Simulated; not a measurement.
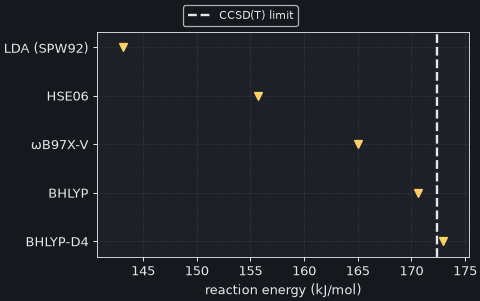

Electronic reaction energy of ZnCl₂ ([Cl][Zn][Cl]) + CH₇ClSi₂ ([SiH3]C[SiH2]Cl) → ZnSiH₃Cl ([SiH3][Zn][Cl]) + CH₄Cl₂Si (ClC[SiH2]Cl) (SMILES in brackets) at several levels (functionals in def2-TZVPP unless a basis is named), isolated molecules at PBE0-D4 triple-zeta geometries, minima by their frequencies, no zero-point or thermal terms. The line is frozen-core CCSD(T) at the basis limit (MP2 extrapolated from triple and quadruple zeta, plus CCSD(T) less MP2 in a smaller set). Choice of cores on heavy atoms: Zn/Cu 3s3p. No dispersion term is added to HSE06 and BHLYP.

Q: Which level comes closest to the line (CCSD(T) limit), and which misses most?

A: Closest BHLYP-D4 (173.0 kJ/mol), against 172.4 kJ/mol; farthest LDA (SPW92) (143.1 kJ/mol).

Q: Give the values.

A:
| level | kJ/mol | less CCSD(T) limit |
| --- | --- | --- |
| LDA (SPW92) | 143.1 | −29.3 |
| HSE06 | 155.7 | −16.7 |
| ωB97X-V | 165.1 | −7.3 |
| BHLYP | 170.6 | −1.8 |
| BHLYP-D4 | 173.0 | 0.6 |
| CCSD(T) limit | 172.4 | 0.0 |

Note: no scalar relativity up to krypton; one conformer of each flexible molecule.
